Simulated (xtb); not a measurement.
# Run report: CH4BF2Ga, frequency calculation

System: CH4BF2Ga.
Method: GFN2-xTB (xtb 6.7.1).

The geometry was optimised with GFN2-xTB.

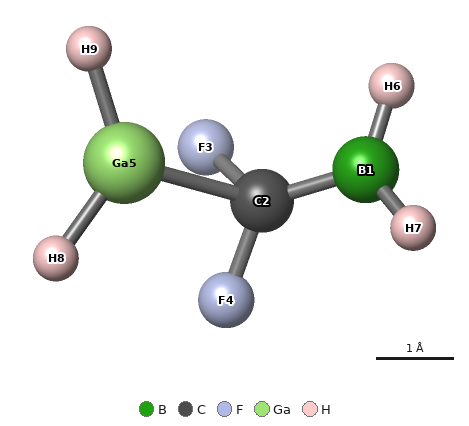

*The structure (ball-and-stick view, seen on its broad side; atoms are numbered from 1 in the order of the input). Sticks mark near contacts.*

Bond lengths as drawn: B–C 1.49 Å, B–H 1.17 Å, C–F 1.39 to 1.45 Å, C–Ga 2.07 Å and Ga–H 1.56 Å.

Input file (input.xyz)
```
9
start
B      0.63897     1.35730    -0.77524
C      0.16861    -0.03565    -0.56615
F     -1.18509    -0.47041    -0.87017
F      0.88720    -1.20188    -0.80747
Ga    -0.51273    -0.86857     1.20712
H     -0.15984     2.20599    -0.82045
H      1.78828     1.55418    -0.76816
H      0.20215    -2.21238     1.54168
H     -1.82755    -0.32857     1.85884
```

File .CHRG
```
0
```

File .UHF
```
0
```

File detailed.inp
```
$hess
   sccacc=1
$end
```

Hardware: 1 thread of Intel Xeon @ 2.50GHz (Skylake/Cascade Lake), 189 GiB of memory available, shared host.

Launch command:
```bash
xtb input.xyz --hess -I detailed.inp --gfn2 > input.out 2> xtb.err
```

What the program printed
```
* xtb version 6.7.1
   ID    Z sym.   atoms
    1    5 B      1
    2    6 C      2
    3    9 F      3, 4
    4   31 Ga     5
    5    1 H      6-9

           -------------------------------------------------
          |                Calculation Setup                |
           -------------------------------------------------

          program call               : xtb input.xyz --hess -I detailed.inp --gfn2
          coordinate file            : input.xyz
          omp threads                :                     1

           -------------------------------------------------
          |                 G F N 2 - x T B                 |
           -------------------------------------------------

      * Hamiltonian:
        H0-scaling (s, p, d)           1.850000    2.230000    2.230000
        zeta-weighting                 0.500000
      * Dispersion:
        s8                             2.700000
        a1                             0.520000
        a2                             5.000000
        s9                             5.000000
      * Repulsion:
        kExp                           1.500000    1.000000
        rExp                           1.000000
      * Coulomb:
        alpha                          2.000000
        third order                    shell-resolved
        anisotropic                    true
        a3                             3.000000
        a5                             4.000000
        cn-shift                       1.200000
        cn-exp                         4.000000
        max-rad                        5.000000

          ...................................................
          :                      SETUP                      :
          :.................................................:
          :  # basis functions                  30          :
          :  # atomic orbitals                  29          :
          :  # shells                           15          :
          :  # electrons                        28          :
          :  max. iterations                   250          :
          :  Hamiltonian                  GFN2-xTB          :
          :  restarted?                      false          :
          :  GBSA solvation                  false          :
          :  PC potential                    false          :
          :  electronic temp.          300.0000000     K    :
          :  accuracy                    1.0000000          :
          :  -> integral cutoff          0.2500000E+02      :
          :  -> integral neglect         0.1000000E-07      :
          :  -> SCF convergence          0.1000000E-05 Eh   :
          :  -> wf. convergence          0.1000000E-03 e    :
          :  Broyden damping             0.4000000          :
          :  net charge                          0          :
          :  unpaired electrons                  0          :
          ...................................................

 iter      E             dE          RMSdq      gap      omega  full diag
   1    -15.9456583 -0.159457E+02  0.136E+01    3.13       0.0  T
   2    -16.0717594 -0.126101E+00  0.979E+00    3.33       1.0  T
   3    -16.0917610 -0.200017E-01  0.563E+00    3.59       1.0  T
   4    -16.0880466  0.371446E-02  0.163E+00    3.27       1.0  T
   5    -16.1113704 -0.233238E-01  0.984E-01    3.72       1.0  T
   6    -16.1126120 -0.124162E-02  0.559E-01    3.63       1.0  T
   7    -16.1137277 -0.111574E-02  0.119E-01    3.58       1.0  T
   8    -16.1137357 -0.797607E-05  0.372E-02    3.58       1.0  T
   9    -16.1137377 -0.199321E-05  0.761E-03    3.58       4.4  T
  10    -16.1137378 -0.612258E-07  0.236E-03    3.58      14.1  T
  11    -16.1137378 -0.218585E-07  0.606E-04    3.58      55.0  T
  12    -16.1137378  0.561720E-09  0.437E-04    3.58      76.3  T

   *** convergence criteria satisfied after 12 iterations ***

         #    Occupation            Energy/Eh            Energy/eV
      -------------------------------------------------------------
         1        2.0000           -0.8502771             -23.1372
       ...           ...                  ...                  ...
         8        2.0000           -0.5272134             -14.3462
         9        2.0000           -0.5174280             -14.0799
        10        2.0000           -0.5104185             -13.8892
        11        2.0000           -0.4661508             -12.6846
        12        2.0000           -0.4436693             -12.0729
        13        2.0000           -0.4430687             -12.0565
        14        2.0000           -0.4022851             -10.9467 (HOMO)
        15                         -0.2707201              -7.3667 (LUMO)
        16                         -0.2172826              -5.9126
        17                         -0.1755188              -4.7761
        18                         -0.1208910              -3.2896
        19                         -0.0887623              -2.4153
       ...                                ...                  ...
        29                          1.1411646              31.0527
      -------------------------------------------------------------
                  HL-Gap            0.1315651 Eh            3.5801 eV
             Fermi-level           -0.3365026 Eh           -9.1567 eV

 SCC (total)                   0 d,  0 h,  0 min,  0.011 sec
 SCC setup                      ...        0 min,  0.000 sec (  1.921%)
 Dispersion                     ...        0 min,  0.000 sec (  0.613%)
 classical contributions        ...        0 min,  0.000 sec (  0.281%)
 integral evaluation            ...        0 min,  0.002 sec ( 14.307%)
 iterations                     ...        0 min,  0.006 sec ( 51.119%)
 molecular gradient             ...        0 min,  0.003 sec ( 29.715%)
 printout                       ...        0 min,  0.000 sec (  1.825%)

         :::::::::::::::::::::::::::::::::::::::::::::::::::::
         ::                     SUMMARY                     ::
         :::::::::::::::::::::::::::::::::::::::::::::::::::::
         :: total energy             -16.044426707142 Eh    ::
         :: gradient norm              0.000046248000 Eh/a0 ::
         :: HOMO-LUMO gap              3.580067581065 eV    ::
         ::.................................................::
         :: SCC energy               -16.113734946329 Eh    ::
         :: -> isotropic ES            0.047194336769 Eh    ::
         :: -> anisotropic ES          0.003881198689 Eh    ::
         :: -> anisotropic XC         -0.004322773077 Eh    ::
         :: -> dispersion             -0.004551787018 Eh    ::
         :: repulsion energy           0.069308239188 Eh    ::
         :: add. restraining           0.000000000000 Eh    ::
         :: total charge               0.000000000000 e     ::
         :::::::::::::::::::::::::::::::::::::::::::::::::::::

           -------------------------------------------------
          |                Numerical Hessian                |
           -------------------------------------------------
step length          :   0.00500
SCC accuracy         :   1.00000
Hessian scale factor :   1.00000
frozen atoms in %    :   0.00000    0
RMS gradient         :   0.00005
estimated CPU  time      0.01 min

writing file <hessian>.

 projected vibrational frequencies (cm⁻¹)
eigval :       -0.00    -0.00    -0.00     0.00     0.00     0.00
eigval :       64.63    95.55   212.32   217.86   276.41   405.78
eigval :      415.80   434.39   464.12   481.94   651.28   678.23
eigval :      768.13   790.81   867.19  1100.27  1290.50  1623.35
eigval :     1667.58  2652.70  2710.26
           -------------------------------------------------
          |                Property Printout                |
           -------------------------------------------------

    * Orbital Energies and Occupations

         #    Occupation            Energy/Eh            Energy/eV
      -------------------------------------------------------------
         1        2.0000           -0.8502776             -23.1372
         2        2.0000           -0.8406936             -22.8764
         3        2.0000           -0.6233352             -16.9618
         4        2.0000           -0.5975896             -16.2612
         5        2.0000           -0.5790386             -15.7564
         6        2.0000           -0.5665708             -15.4172
         7        2.0000           -0.5346136             -14.5476
         8        2.0000           -0.5272139             -14.3462
         9        2.0000           -0.5174275             -14.0799
        10        2.0000           -0.5104179             -13.8892
        11        2.0000           -0.4661483             -12.6845
        12        2.0000           -0.4436681             -12.0728
        13        2.0000           -0.4430668             -12.0565
        14        2.0000           -0.4022845             -10.9467 (HOMO)
        15                         -0.2707175              -7.3666 (LUMO)
        16                         -0.2172801              -5.9125
        17                         -0.1755187              -4.7761
        18                         -0.1208908              -3.2896
        19                         -0.0887625              -2.4153
        20                         -0.0666898              -1.8147
        21                         -0.0019602              -0.0533
        22                          0.0841339               2.2894
        23                          0.1884449               5.1278
        24                          0.3158182               8.5939
        25                          0.3639460               9.9035
       ...                                ...                  ...
        29                          1.1411647              31.0527
      -------------------------------------------------------------
                  HL-Gap            0.1315670 Eh            3.5801 eV
             Fermi-level           -0.3365010 Eh           -9.1567 eV

     #   Z          covCN         q      C6AA      α(0)
     1   5 B        2.788     0.175    18.658     7.221
     2   6 C        3.307     0.146    23.122     7.684
     3   9 F        1.276    -0.172    10.942     3.909
     4   9 F        0.978    -0.174    10.961     3.912
     5  31 Ga       3.344     0.194   213.820    32.792
     6   1 H        0.940    -0.057     4.266     3.229
     7   1 H        0.940    -0.059     4.302     3.243
     8   1 H        0.903    -0.020     3.436     2.900
     9   1 H        0.902    -0.033     3.699     3.009

 Mol. C6AA /au·bohr⁶  :       1406.964594
 Mol. C8AA /au·bohr⁸  :      66767.145089
 Mol. α(0) /au        :         67.898128

Wiberg/Mayer (AO) data.
largest (>0.10) Wiberg bond orders for each atom

 ---------------------------------------------------------------------------
     #   Z sym  total        # sym  WBO       # sym  WBO       # sym  WBO
 ---------------------------------------------------------------------------
     1   5 B    3.383 --     2 C    1.231     7 H    0.965     6 H    0.964
                             5 Ga   0.108
     2   6 C    3.577 --     1 B    1.231     4 F    0.890     3 F    0.796
                             5 Ga   0.514
     3   9 F    1.278 --     2 C    0.796     5 Ga   0.399
     4   9 F    1.222 --     2 C    0.890     5 Ga   0.249
     5  31 Ga   2.829 --     8 H    0.771     9 H    0.770     2 C    0.514
                             3 F    0.399     4 F    0.249     1 B    0.108
     6   1 H    0.997 --     1 B    0.964
     7   1 H    0.997 --     1 B    0.965
     8   1 H    1.000 --     5 Ga   0.771     9 H    0.140
     9   1 H    0.999 --     5 Ga   0.770     8 H    0.140
 ---------------------------------------------------------------------------

Topologies differ in total number of bonds
Writing topology from bond orders to xtbtopo.mol

molecular dipole:
                 x           y           z       tot (Debye)
 q only:        0.089       0.362       0.578
   full:        0.009       0.187       0.730       1.915
molecular quadrupole (traceless):
Molecule has no symmetry elements
It seems to be the C1 point group
                xx          xy          yy          xz          yz          zz
 q only:       -1.278       0.927      -0.162      -0.511      -1.935       1.440
  q+dip:       -1.145       0.031      -0.604      -0.515      -1.881       1.749
   full:       -1.962       2.173      -1.494       1.023      -0.840       3.456

           -------------------------------------------------
          |               Frequency Printout                |
           -------------------------------------------------
 projected vibrational frequencies (cm⁻¹)
eigval :       -0.00    -0.00    -0.00     0.00     0.00     0.00
eigval :       64.63    95.55   212.32   217.86   276.41   405.78
eigval :      415.80   434.39   464.12   481.94   651.28   678.23
eigval :      768.13   790.81   867.19  1100.27  1290.50  1623.35
eigval :     1667.58  2652.70  2710.26
 reduced masses (amu)
   1: 13.44   2: 35.86   3: 56.07   4: 36.90   5: 44.14   6: 21.55   7: 13.01   8: 18.07
   9: 15.00  10: 34.39  11: 11.17  12:  3.42  13:  5.24  14: 15.67  15:  2.54  16: 16.06
  17:  2.11  18: 13.72  19: 10.48  20:  3.68  21:  9.38  22:  3.62  23: 10.71  24:  1.46
  25:  2.44  26:  1.42  27:  2.16
 IR intensities (km·mol⁻¹)
   1:  0.12   2:  0.17   3:  0.27   4:  0.59   5:  0.09   6:  0.51   7:  0.15   8:  0.56
   9: 11.99  10: 19.19  11:  2.03  12: 56.67  13:102.95  14:  4.36  15: 10.50  16: 85.65
  17:250.51  18:150.58  19: 83.31  20: 82.45  21: 49.97  22: 45.41  23:119.68  24:146.25
  25:678.21  26: 63.53  27: 87.46
 Raman intensities (Ä⁴*amu⁻¹)
   1:  0.00   2:  0.00   3:  0.00   4:  0.00   5:  0.00   6:  0.00   7:  0.00   8:  0.00
   9:  0.00  10:  0.00  11:  0.00  12:  0.00  13:  0.00  14:  0.00  15:  0.00  16:  0.00
  17:  0.00  18:  0.00  19:  0.00  20:  0.00  21:  0.00  22:  0.00  23:  0.00  24:  0.00
  25:  0.00  26:  0.00  27:  0.00
 output can be read by thermo (or use thermo option).
 writing <g98.out> molden fake output.
 recommended (thermochemical) frequency scaling factor: 1.0
           -------------------------------------------------
          |             Thermodynamic Functions             |
           -------------------------------------------------

c1  symmetry found (for desy threshold:  0.10E+00) used in thermo

          ...................................................
          :                      SETUP                      :
          :.................................................:
          :  # frequencies                          21      :
          :  # imaginary freq.                       0      :
          :  linear?                             false      :
          :  only rotor calc.                    false      :
          :  symmetry                               c1      :
          :  rotational number                       1      :
          :  scaling factor                  1.0000000      :
          :  rotor cutoff                   50.0000000 cm⁻¹ :
          :  imag. cutoff                  -20.0000000 cm⁻¹ :
          :.................................................:

    mode    ω/cm⁻¹     T·S(HO)/kcal·mol⁻¹    T·S(FR)/kcal·mol⁻¹   T·S(vib)
   ------------------------------------------------------------------------
       1     64.63    -1.28517 ( 73.63%)    -0.98008 ( 26.37%)    -1.20472
       2     95.55    -1.05637 ( 93.03%)    -0.86440 (  6.97%)    -1.04298
       3    212.32    -0.60334 ( 99.69%)    -0.62803 (  0.31%)    -0.60341
       4    217.86    -0.58937 ( 99.72%)    -0.62040 (  0.28%)    -0.58946
       5    276.41    -0.46385 ( 99.89%)    -0.54991 (  0.11%)    -0.46394
   ------------------------------------------------------------------------

   temp. (K)  partition function   enthalpy   heat capacity  entropy
                                   cal/mol     cal/K/mol   cal/K/mol   J/K/mol
 298.15  VIB   72.9                 3116.482     20.093     18.663
         ROT  0.168E+06              888.752      2.981     26.892
         INT  0.123E+08             4005.235     23.074     45.555
         TR   0.151E+28             1481.254      4.968     40.585
         TOT                        5486.4885    28.0417    86.1393   360.4068

       T/K    H(0)-H(T)+PV         H(T)/Eh          T*S/Eh         G(T)/Eh
   ------------------------------------------------------------------------
    298.15    0.874328E-02    0.494521E-01    0.409276E-01    0.852455E-02
   ------------------------------------------------------------------------

         :::::::::::::::::::::::::::::::::::::::::::::::::::::
         ::                  THERMODYNAMIC                  ::
         :::::::::::::::::::::::::::::::::::::::::::::::::::::
         :: total free energy         -16.035902157151 Eh   ::
         ::.................................................::
         :: total energy              -16.044426707883 Eh   ::
         :: zero point energy           0.040708831269 Eh   ::
         :: G(RRHO) w/o ZPVE           -0.032184280538 Eh   ::
         :: G(RRHO) contrib.            0.008524550731 Eh   ::
         :::::::::::::::::::::::::::::::::::::::::::::::::::::

           -------------------------------------------------
          | TOTAL ENERGY              -16.044426707883 Eh   |
          | TOTAL ENTHALPY            -15.994974600634 Eh   |
          | TOTAL FREE ENERGY         -16.035902157151 Eh   |
          | GRADIENT NORM               0.000046972600 Eh/α |
          | HOMO-LUMO GAP               3.580120912736 eV   |
           -------------------------------------------------

------------------------------------------------------------------------
------------------------------------------------------------------------
 total:
 *  cpu-time:     0 d,  0 h,  0 min,  0.558 sec
 * ratio c/w:     0.984 speedup
 SCF:
 *  cpu-time:     0 d,  0 h,  0 min,  0.011 sec
 * ratio c/w:     0.991 speedup
 analytical hessian:
 *  cpu-time:     0 d,  0 h,  0 min,  0.523 sec
 * ratio c/w:     0.990 speedup
```

File vibspectrum
```
$vibrational spectrum
#  mode     symmetry     wave number   IR intensity    selection rules
#                         cm**(-1)      (km*mol⁻¹)        IR
     1                      -0.00         0.00000          -
     2                      -0.00         0.00000          -
     3                      -0.00         0.00000          -
     4                       0.00         0.00000          -
     5                       0.00         0.00000          -
     6                       0.00         0.00000          -
     7        a             64.63         0.14919         YES
     8        a             95.55         0.55834         YES
     9        a            212.32        11.99307         YES
    10        a            217.86        19.18572         YES
    11        a            276.41         2.03357         YES
    12        a            405.78        56.66707         YES
    13        a            415.80       102.94689         YES
    14        a            434.39         4.36364         YES
    15        a            464.12        10.50354         YES
    16        a            481.94        85.65183         YES
    17        a            651.28       250.50541         YES
    18        a            678.23       150.58137         YES
    19        a            768.13        83.30633         YES
    20        a            790.81        82.44968         YES
    21        a            867.19        49.97262         YES
    22        a           1100.27        45.40741         YES
    23        a           1290.50       119.68419         YES
    24        a           1623.35       146.25168         YES
    25        a           1667.58       678.20958         YES
    26        a           2652.70        63.52710         YES
    27        a           2710.26        87.45812         YES
$end
```

Standard error
```
normal termination of xtb
```

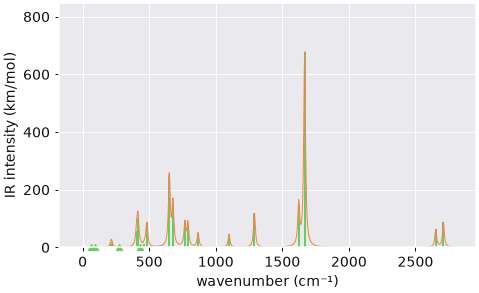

*Harmonic infrared spectrum, unscaled: sticks (degenerate modes added up, dark ones marked on the axis) with a Lorentzian envelope of 16 cm⁻¹ full width, scaled to the tallest stick.*

21 modes from 65 to 2710 cm⁻¹, none imaginary. The strongest line is at 1668 cm⁻¹ (678 km/mol).

Key numbers

- outcome: converged
- electrons treated: 28
- total energy: −16.044427 hartree
- dispersion energy: −0.004552 hartree
- basis functions: 30
- HOMO: −10.95 eV
- LUMO: −7.37 eV
- zero-point energy: 0.040709 hartree
- dipole moment: 1.91 D
- wavenumbers, lowest and highest: 65 and 2710 cm⁻¹
- wall time: 0.66 s
- peak memory: 0.07 GiB

Remarks

Settings chosen away from the usual ones: method = gfn2-xtb; task = frequencies; x = {"hess_scc_accuracy": 1}; geo = {"prev": "A"}.
